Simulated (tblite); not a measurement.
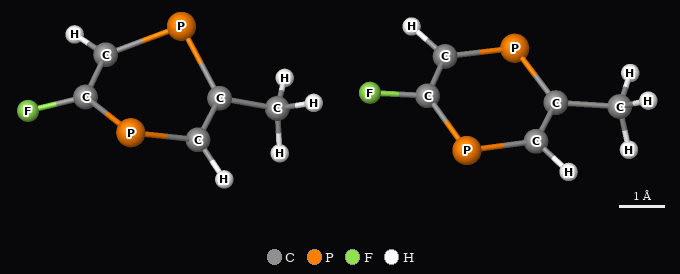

Two geometries of C$_{5}$H$_{5}$FP$_{2}$, drawn at one scale. One is the start of a relaxation, the other its converged end. A ball-and-stick model, seen from a free direction.

The calculation used GFN2-xTB geometry optimisation, gas phase in tblite. 

### Which one is relaxed?

The right one is the relaxed one. A P atom moves most after the best rigid fit: 0.86 Å. Largest moves by element: P 0.86 Å, F 0.62 Å, H 0.34 Å, C 0.22 Å. Some distances before and after: C–P 1.871 → 1.751 Å, C–P 1.839 → 1.735 Å, C–F 1.340 → 1.360 Å, C–C 1.387 → 1.376 Å. Bond angles that change, for instance: P–C–C 124.6° → 130.7°, C–P–C 97.0° → 102.7°, C–C–P 126.1° → 131.3°. Among other motions, torsion angles change about C–P by about 40°, C–P by about 40°, C–P by about 35°. Over 48 geometry steps the energy falls by 109.0 kJ/mol.

Run time: the GFN2-xTB geometry optimisation behind this (13 atoms in its input) needed 0.26 s of wall time on one thread of Arm Neoverse V2, with a peak memory of 0.18 GiB. The host was shared with other jobs.
